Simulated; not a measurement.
**The honeycomb GaN monolayer between two gates**

Wanted: Fermi level and gate voltage of the honeycomb GaN monolayer as it is charged.

Calculated with an electronic-structure code; plane-wave DFT, PBE-D3(BJ), built-in PAW.

## (1) The starting structure

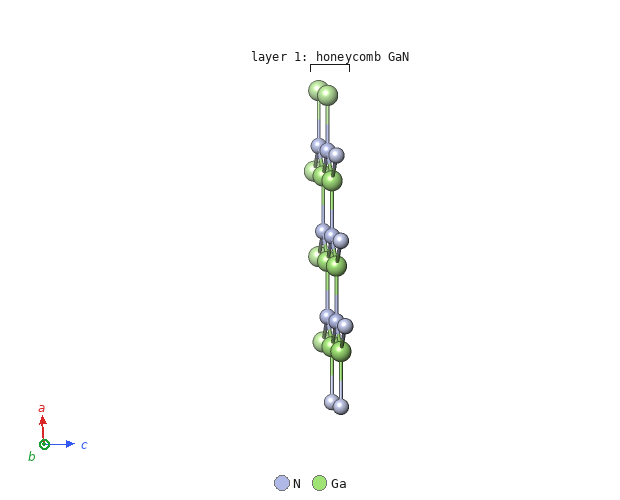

The cell as given, from the side, with the c axis across the page (nitrogen light blue, gallium green). 3×2×1 cells are drawn. Some periodic images of atoms are drawn too.

The cell holds 2 atoms: 1 N and 1 Ga. Cell: a = 3.210 Å, b = 3.210 Å, c = 31.000 Å, α = 90.0°, β = 90.0°, γ = 120.0°. Vacuum lies along c.

## (2) Relaxing the slab

The starting cell is a guess, so the in-plane lattice and the atoms are relaxed first, with the slab cut off from its images along the normal.

input.yaml reads:

```yaml
crystal:
  lattice:
    - [3.21, 0.0, 0.0]
    - [-1.605, 2.7799415461, 0.0]
    - [0.0, 0.0, 31.0]
  atoms:
    - { symbol: "N", position: [0.6666666667, 0.3333333333, 0.5] }
    - { symbol: Ga, position: [0.3333333333, 0.6666666667, 0.5] }
  periodic: [true, true, false]
kpoints:
  mp_grid: { grid: [12, 12, 1] }
hamiltonian:
  xc: pbe
  dispersion: d3bj
scf:
  occupations: { method: fermi_dirac, width: 0.05 }
  convergence: { dr2_threshold: 1.0e-09 }
relax:
  f_tol: 0.004
  max_steps: 90
  cell: {}
output:
  write_potential: true
  write_density: true
  volumetric_format: npy
```

Launch:

```bash
$ dft run input.yaml --threads 4 --pin off --max-ram 16384MiB --backend cpu --events-out ev --progress --plain --runs-dir out
```

Numbers of over 12 decimals in the logs are rounded to 6 here.

What it wrote:

```text
Warning: relax.cell: scf.convergence.dr2_threshold = 1e-9 eV is looser than the 2e-10 eV advised for a relaxation that steers and ends on the stress (1e-10 eV for each atom of the cell: 2). What an SCF threshold leaves in a stress goes as its square root, and in the free energy as the threshold itself, and one threshold admits the most on a small cell: [figures from the program's tests cut] Set scf.convergence.dr2_threshold to 2e-10 eV or tighter. The threshold is an SCF's pass mark: one that does not reach it within its budget of iterations ends unconverged, or closes short of it on a stop that the run arms, and scf.convergence.dr2_threshold's page says what that costs each kind of run
Engine: dft, x86_64-unknown-linux-gnu
Pseudopotentials: kind: paw
Pseudopotential: N, paw, valence charge 5, recommended cutoff 420 eV (normal), N.paw
Pseudopotential: Ga, paw, valence charge 13, recommended cutoff 420 eV (normal), Ga.paw
Functional definition: PBE
  parameter kappa = 0.804
  parameter beta = 0.066725
  exchange = pbe_x(kappa = kappa, mu = beta*pi^2/3)
  correlation = pbe_c(beta = beta)
Crystal: 2 atoms, lattice volume = 276.632 Å³
Basis set: ecut = 420 eV, 5479 PW (Γ), exchange–correlation on 48×48×432 points (8 copies of the dense FFT grid, shifted against one another)
Bands: 13, of which v1, the nominal top of the filled ones, is band 9 counted from 1 (8 counted from 0)
Symmetry: 12 space group operations
Space group: P-6m2 (ITA 187), of the structure as read, at distance tolerance 6.5e-5 Å
k-points: 19 of 144 (time reversal used)
Non-local potential: N, projectors of the file, l = 0: 2, l = 1: 2, l = 2: 1
Non-local potential: Ga, projectors of the file, l = 0: 2, l = 1: 2, l = 2: 3, l = 3: 1
PAW form: soft (Blöchl's): semilocal exchange-correlation on the pseudo side does not see the compensation charge
PAW one-centre angular grid: N, 110 points (default); XC on 64 Gauss nodes
PAW one-centre angular grid: Ga, 590 points (default); XC on 64 Gauss nodes
Initial density: superposition of atomic densities (neutral atoms: chi_scale 0, normalization atom), corrected by the library's trained network
Initial wavefunctions: pseudopotential atomic-orbital guess
Functional: x = pbe(κ = 0.804, μ = 0.219515), c = pbe(β = 0.066725)
SCF iter   1: F=—  HF=-4167.381975 eV  |F-HF|=—  |Δ(HF+E_count)|=         —  Δρ=1.55e-3  dr2=5.63e-3  ethr=1.77e-3  ⟨swp⟩=7.6  Hψ=1806  notcnv=0
preconditioner: auto → none  [insulator: Δε(μ)=2.102 eV  Ē_g=15.935 eV  σ=0.050 eV  W_gap=1.00  n_scr=16 (ndim 8)  ℏωp=9.5 eV  f_vac=0.857  D(μ)=0.00/eV (n_scr^D=0)  ε∞_Penn≈1.4]
SCF iter   2: F=—  HF=-4167.382894 eV  |F-HF|=—  |Δ(HF+E_count)|=   9.18e-4  Δρ=9.05e-4  dr2=2.17e-3  ethr=3.13e-5  ⟨swp⟩=3.3  Hψ=724  notcnv=0
SCF iter   3: F=—  HF=-4167.382743 eV  |F-HF|=—  |Δ(HF+E_count)|=   1.50e-4  Δρ=3.61e-4  dr2=2.08e-4  ethr=1.21e-5  ⟨swp⟩=2.3  Hψ=385  notcnv=0
SCF iter   4: F=—  HF=-4167.383032 eV  |F-HF|=—  |Δ(HF+E_count)|=   2.89e-4  Δρ=4.24e-5  dr2=3.72e-6  ethr=1.16e-6  ⟨swp⟩=2.6  Hψ=512  notcnv=0
SCF iter   5: F=—  HF=-4167.383047 eV  |F-HF|=—  |Δ(HF+E_count)|=   1.41e-5  Δρ=1.62e-5  dr2=4.63e-7  ethr=2.07e-8  ⟨swp⟩=3.2  Hψ=577  notcnv=0
SCF iter   6: F=—  HF=-4167.383052 eV  |F-HF|=—  |Δ(HF+E_count)|=   5.50e-6  Δρ=7.98e-6  dr2=7.56e-8  ethr=2.57e-9  ⟨swp⟩=2.5  Hψ=513  notcnv=0
SCF iter   7: F=—  HF=-4167.383052 eV  |F-HF|=—  |Δ(HF+E_count)|=   2.12e-7  Δρ=1.69e-6  dr2=4.22e-9  ethr=4.20e-10  ⟨swp⟩=2.6  Hψ=501  notcnv=0
SCF iter   8: F=-4167.383052 eV  HF=-4167.383052 eV  |F-HF|=2.21e-9  |Δ(HF+E_count)|=   2.90e-9  Δρ=2.42e-7  dr2=9.28e-11  ethr=5.56e-12  ⟨swp⟩=9.8  Hψ=1618  notcnv=0
SCF 1 converged in 8 iterations: F = -4167.383052 eV  dr2 = 9.28e-11
  greatest PAW one-centre occupation: 0.996 electrons in one spin orbital (limit 2), on the Ga atom at site 1 (counted from 0), in its partial waves of l = 2
relax step   1: F+E_penalty+E_count = -4167.38305226 eV  Δ(F+E_penalty+E_count) = +0.000e0 eV  max|allowed force component| = 3.331e-16 eV/Å  Δτ_max = 0.0000 Å  P = -0.204 N/m  Ω = 276.632 Å³  fix = [c, alpha, beta]  reactions: c -0.000 N/m  (8 SCF iters, accepted)
Crystal: 2 atoms, lattice volume = 276.357 Å³
Initial density: handed on by an earlier stage of this run
Initial wavefunctions: those handed on with the density
iter 1 solved again at ethr=1.93e-7 eV; its pass at ethr=3.10e-3 eV (dr2=3.48e-5 eV) is discarded
SCF iter   1: F=—  HF=-4167.383207 eV  |F-HF|=—  |Δ(HF+E_count)|=         —  Δρ=9.91e-5  dr2=3.53e-5  ethr=1.93e-7  ⟨swp⟩=2.5  Hψ=1531  notcnv=0
preconditioner: auto → none  [insulator: Δε(μ)=2.178 eV  Ē_g=16.033 eV  σ=0.050 eV  W_gap=1.00  n_scr=16 (ndim 8)  ℏωp=9.5 eV  f_vac=0.855  D(μ)=0.00/eV (n_scr^D=0)  ε∞_Penn≈1.3]
SCF iter   2: F=—  HF=-4167.383206 eV  |F-HF|=—  |Δ(HF+E_count)|=   1.36e-6  Δρ=7.89e-5  dr2=1.60e-5  ethr=1.93e-7  ⟨swp⟩=2.1  Hψ=433  notcnv=0
SCF iter   3: F=—  HF=-4167.383201 eV  |F-HF|=—  |Δ(HF+E_count)|=   4.56e-6  Δρ=1.33e-5  dr2=2.43e-7  ethr=8.88e-8  ⟨swp⟩=3.2  Hψ=396  notcnv=0
SCF iter   4: F=—  HF=-4167.383202 eV  |F-HF|=—  |Δ(HF+E_count)|=   9.32e-7  Δρ=3.65e-6  dr2=2.56e-8  ethr=1.35e-9  ⟨swp⟩=2.9  Hψ=509  notcnv=0
SCF iter   5: F=—  HF=-4167.383202 eV  |F-HF|=—  |Δ(HF+E_count)|=   1.32e-8  Δρ=7.17e-7  dr2=1.05e-9  ethr=1.42e-10  ⟨swp⟩=2.5  Hψ=475  notcnv=0
SCF iter   6: F=-4167.383202 eV  HF=-4167.383202 eV  |F-HF|=4.91e-11  |Δ(HF+E_count)|=  2.94e-10  Δρ=1.90e-7  dr2=1.09e-10  ethr=5.56e-12  ⟨swp⟩=9.5  Hψ=1545  notcnv=0
SCF 2 converged in 6 iterations: F = -4167.383202 eV  dr2 = 1.09e-10
relax step   2: F+E_penalty+E_count = -4167.38320203 eV  Δ(F+E_penalty+E_count) = -1.498e-4 eV  max|allowed force component| = 2.591e-16 eV/Å  Δτ_max = 0.0000 Å  P = -0.105 N/m  Ω = 276.357 Å³  energy of the carried Pulay correction = +6.400e-5 eV  fix = [c, alpha, beta]  reactions: c -0.000 N/m  (6 SCF iters, accepted)
Crystal: 2 atoms, lattice volume = 276.065 Å³
iter 1 solved again at ethr=2.19e-7 eV; its pass at ethr=3.10e-3 eV (dr2=3.94e-5 eV) is discarded
SCF iter   1: F=—  HF=-4167.383309 eV  |F-HF|=—  |Δ(HF+E_count)|=         —  Δρ=1.06e-4  dr2=4.01e-5  ethr=2.19e-7  ⟨swp⟩=2.6  Hψ=1537  notcnv=0
preconditioner: auto → none  [insulator: Δε(μ)=2.187 eV  Ē_g=16.037 eV  σ=0.050 eV  W_gap=1.00  n_scr=16 (ndim 8)  ℏωp=9.5 eV  f_vac=0.855  D(μ)=0.00/eV (n_scr^D=0)  ε∞_Penn≈1.3]
SCF iter   2: F=—  HF=-4167.383308 eV  |F-HF|=—  |Δ(HF+E_count)|=   9.90e-7  Δρ=8.40e-5  dr2=1.81e-5  ethr=2.19e-7  ⟨swp⟩=2.1  Hψ=427  notcnv=0
SCF iter   3: F=—  HF=-4167.383302 eV  |F-HF|=—  |Δ(HF+E_count)|=   5.93e-6  Δρ=1.42e-5  dr2=2.74e-7  ethr=1.01e-7  ⟨swp⟩=3.1  Hψ=410  notcnv=0
SCF iter   4: F=—  HF=-4167.383301 eV  |F-HF|=—  |Δ(HF+E_count)|=   1.30e-6  Δρ=3.79e-6  dr2=2.74e-8  ethr=1.52e-9  ⟨swp⟩=2.6  Hψ=482  notcnv=0
SCF iter   5: F=—  HF=-4167.383301 eV  |F-HF|=—  |Δ(HF+E_count)|=   1.45e-8  Δρ=7.16e-7  dr2=1.03e-9  ethr=1.52e-10  ⟨swp⟩=2.6  Hψ=484  notcnv=0
SCF iter   6: F=-4167.383301 eV  HF=-4167.383301 eV  |F-HF|=1.06e-10  |Δ(HF+E_count)|=  4.07e-10  Δρ=2.00e-7  dr2=1.19e-10  ethr=5.56e-12  ⟨swp⟩=9.3  Hψ=1552  notcnv=0
SCF 3 converged in 6 iterations: F = -4167.383301 eV  dr2 = 1.19e-10
relax step   3: F+E_penalty+E_count = -4167.38330092 eV  Δ(F+E_penalty+E_count) = -9.889e-5 eV  max|allowed force component| = 4.071e-16 eV/Å  Δτ_max = 0.0000 Å  P = +0.001 N/m  Ω = 276.065 Å³  energy of the carried Pulay correction = +1.321e-4 eV  fix = [c, alpha, beta]  reactions: c +0.000 N/m  (6 SCF iters, accepted)
Initial wavefunctions: pseudopotential atomic-orbital guess (no wavefunctions were taken with the density)
iter 1 solved again at ethr=3.91e-8 eV; its pass at ethr=3.10e-3 eV (dr2=7.05e-6 eV) is discarded
SCF iter   1: F=—  HF=-4167.383147 eV  |F-HF|=—  |Δ(HF+E_count)|=         —  Δρ=3.47e-6  dr2=5.00e-9  ethr=3.91e-8  ⟨swp⟩=5.5  Hψ=3001  notcnv=0
preconditioner: auto → none  [insulator: Δε(μ)=2.184 eV  Ē_g=16.033 eV  σ=0.050 eV  W_gap=1.00  n_scr=16 (ndim 8)  ℏωp=9.5 eV  f_vac=0.855  D(μ)=0.00/eV (n_scr^D=0)  ε∞_Penn≈1.3]
SCF iter   2: F=—  HF=-4167.383152 eV  |F-HF|=—  |Δ(HF+E_count)|=   4.57e-6  Δρ=1.82e-6  dr2=2.16e-9  ethr=2.78e-11  ⟨swp⟩=3.8  Hψ=589  notcnv=0
SCF iter   3: F=—  HF=-4167.383152 eV  |F-HF|=—  |Δ(HF+E_count)|=   4.38e-9  Δρ=8.22e-7  dr2=1.08e-9  ethr=5.56e-12  ⟨swp⟩=14.7  Hψ=2033  notcnv=0
SCF iter   4: F=-4167.383152 eV  HF=-4167.383152 eV  |F-HF|=2.36e-11  |Δ(HF+E_count)|=  2.96e-10  Δρ=1.65e-7  dr2=4.05e-11  ethr=5.56e-12  ⟨swp⟩=9.1  Hψ=1552  notcnv=0
SCF 4 converged in 4 iterations: F = -4167.383152 eV  dr2 = 4.05e-11
relax step   4: F+E_penalty+E_count = -4167.38315162 eV  Δ(F+E_penalty+E_count) = +1.493e-4 eV  max|allowed force component| = 4.071e-16 eV/Å  Δτ_max = 0.0000 Å  P = -0.002 N/m  Ω = 276.065 Å³  fix = [c, alpha, beta]  reactions: c -0.000 N/m  stress off target by 2.02e-3 N/m on what of the cell is left free  SCF on the basis re-selected at this cell (its energy is not comparable with the rows above)  (4 SCF iters)
basis re-selected at this cell: Δ(F+E_penalty+E_count) = +1.493e-4 eV, ΔP = -0.003 N/m vs the last step (what re-selecting the basis moved, of the pressure what is left beyond the Pulay correction that the steps carried, after the strain that the cell walked since its last selection, with what the two solves' SCF thresholds leave and, on support functions, any second-order correction that the steps lacked; it is no m [...]
WARN: The output density's exchange-correlation potential varies sharply where the density is thin. Do not read a vacuum level from v_tot or v_xc, or from such a field of the output density. On a cell that repeats whose density bears no net charge and no dipole along the vacuum's axis use v_es (v_loc + v_h of the components); under efield.dipole_correction with no amplitude use v_es + v_field, which holds any externa [...]
SCF converged after 4 iterations
Free energy (F): -4167.383152 eV
Harris-Foulkes:  -4167.383152 eV  (|F-HF|=2.36e-11)
Internal energy: -4167.383152 eV  (E = F + TS)
E sigma→0 (E₀):  -4167.383152 eV
Fermi energy:    -4.169701 eV
--- Per-component energies (eV) ---
  E_band       = -269.286384
  E_kinetic    = 244.681952
  E_local      = -25797.174410  (includes V_loc(G=0)·N_el)
  E_nonlocal   = 472.863598
  E_hartree    = 12688.392102
  E_xc         = -127.763460
  E_vxc        = -132.514718  (∫ρ·V_xc dr)
  E_paw        = -2118.346309  (= ΣΔE_a)
  E_vpaw       = -433.926842  (= ΣTr[D̂ρ^β])
  E_aug_tail   = -0.000041  (compensation charges beyond the density's cutoff)
  E_ewald      = 10470.140397
  E_disp       = -0.176979  (pairwise vdW)
  E_smearing   = -0.000000  (= −TS)
  E_closure    = -0.000000  (closes the sum)
  Σ components = -4167.383152   (vs F -4167.383152, Δ=0.00e0)
--- Forces (eV/Å), atoms counted from 1 ---
  atom   1  N      0.00000000    -0.00000000    -0.00000000
  atom   2  Ga     0.00000000     0.00000000     0.00000000
  max |Σ_I F_I| component: 1.60e-18 eV/Å
--- 2D stress c σ (N/m, compression-positive) ---
       -0.002021       0.000000       0.000000
        0.000000      -0.002021      -0.000000
        0.000000      -0.000000      -0.000000
  P = ½ c Tr σ = -0.0020 N/m
--- Band table (eV; the first three rows and the last of 19) ---
  k-point 0: bands = [... 5 lower, -17.7487, -7.8771, -5.5809, -5.5809, -3.1095, -0.5289 (-0.5291°), -0.1613, 0.2746]
  k-point 1: bands = [... 5 lower, -17.7115, -7.7670, -6.2055, -5.7233, -2.6531, -0.4325 (-0.4326°), 0.0089, 0.4004]
  k-point 2: bands = [... 5 lower, -17.5943, -7.4482, -7.4456, -6.0909, -1.8671, -0.1811 (-0.1812°), 0.4748, 0.7724]
  k-point 18: bands = [... 5 lower, -16.2122, -10.8471, -9.5523, -5.2934, -0.2088, 2.1251, 3.5927, 4.0704]
  ° read free of the cell's end (the report's vacuum.weakly_bound_levels)
--- Relaxed structure (3 steps of the walk, 3 accepted, 1 SCFs on fresh bases) ---
  F+E_penalty+E_count = -4167.38315162 eV   max|allowed force component| = 4.071e-16 eV/Å   (the final SCF, on the basis selected at the relaxed cell)
  cell:  # Å, volume = 276.0647 Å³
    - [3.206707, -1.82813935051529e-19, 0]
    - [-1.603353, 2.777089, 0]
    - [0, 0, 31.0]
  atoms:
    - { symbol: N, position: [0.666667, 0.333333, 0.5] }
    - { symbol: Ga, position: [0.333333, 0.666667, 0.5] }
```

Elapsed: 4.9 s, on 4 threads of AMD EPYC 7R13 (Zen 3), shared host; peak memory 0.61 GiB; 18 s of CPU time.

The steps of the relaxation:

| step | energy less that of the first step (eV) | largest force component (eV/Å) | volume (Å³) |
| --- | --- | --- | --- |
| 1 | 0.0000 | 0.0000 | 276.63 |
| 2 | -0.0001 | 0.0000 | 276.36 |
| 3 | -0.0002 | 0.0000 | 276.06 |
| 4* | -0.0001 | 0.0000 | 276.06 |

Relaxation steps marked * repeat the geometry before them on a plane-wave basis chosen anew for their cell, so energy and pressure can jump there.

Forces are held to the 12 operations that the run works with; a distortion that breaks them can't arise in this run.

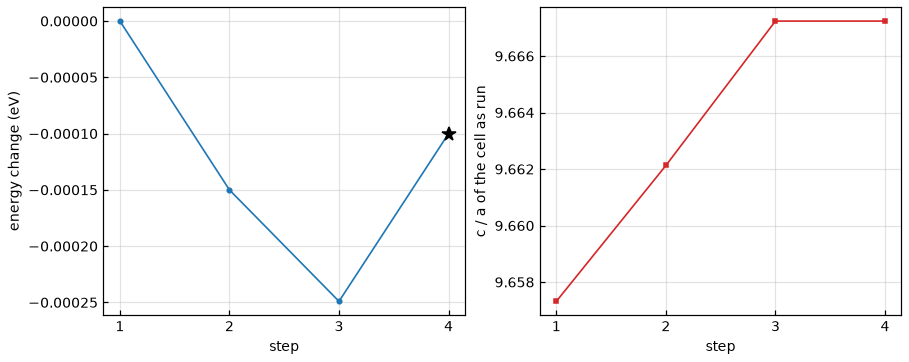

Energy and cell shape along the relaxation. Stars mark steps on a basis chosen anew.

| cell as run | before | after | change |
| --- | --- | --- | --- |
| a (Å) | 3.210 | 3.207 | -0.1 % |
| b (Å) | 3.210 | 3.207 | -0.1 % |

The relaxed structure:

```xyz
2
Lattice="3.2067 0.0000 0.0000 -1.6034 2.7771 0.0000 0.0000 0.0000 31.0000" Properties=species:S:1:pos:R:3
N     1.6034    0.9257   15.5000
Ga    0.0000    1.8514   15.5000
```

This step gave:

```yaml
gap_on_the_k_mesh: 2.184 eV
```

The lattice constant a goes from 3.210 to 3.207 Å.

[end of part 1 of 4]

[Logs are printed without paths, hosts, clocks, repeated set-up lines and the standing remarks that a program may print on its own settings, such as how far it seeks lower states.]

[Hosts, paths, dates, database ids (printed as entryN), source tags and the programs' standing remarks are cut or masked in the printed files.]

[Maps of the electrostatic potential energy from the program leave out the sawtooth potential of an applied field or a dipole correction, so their vacuum need not be flat; planar profiles and work functions include it.]
